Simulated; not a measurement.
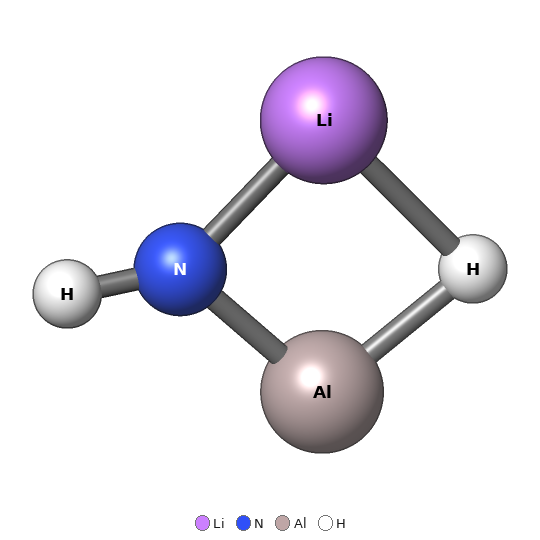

Charge 0, doublet. The computed structure is the end point of a PBE0-D4/def2-TZVP optimisation. No frequency run is at hand to confirm it as a minimum. Level of theory: UHF-CCSD(T), frozen core/def2-TZVPP.

> Give the ⟨S²⟩ of the determinant at this level.

0.759.

> What is the T1 diagnostic?

0.021.

Run time: the CCSD(T)/def2-TZVPP run behind this (5 atoms in its input) took 12 s of wall time on 2 threads of Intel Xeon Platinum 8559C. The host was shared, so the time is rough. The program was a development build.
